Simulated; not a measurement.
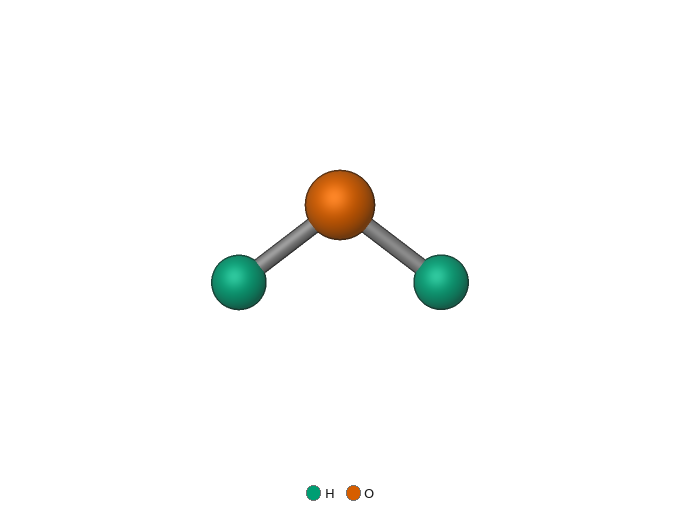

Computed geometry: PBE0-D4/def2-TZVP optimisation. Level of theory: RKS PBE0-D4/def2-TZVP.

Q: Give the harmonic zero-point energy at this level.

A: 56.4 kJ/mol.

Q: Give the dipole moment at this level.

A: 2.07 D.

Cost: the PBE0-D4/def2-TZVP vibrational analysis behind this (3 atoms in its input) took 0.95 s of wall time on 4 threads of AMD EPYC 7R13. The host was shared, and the program was a development build.
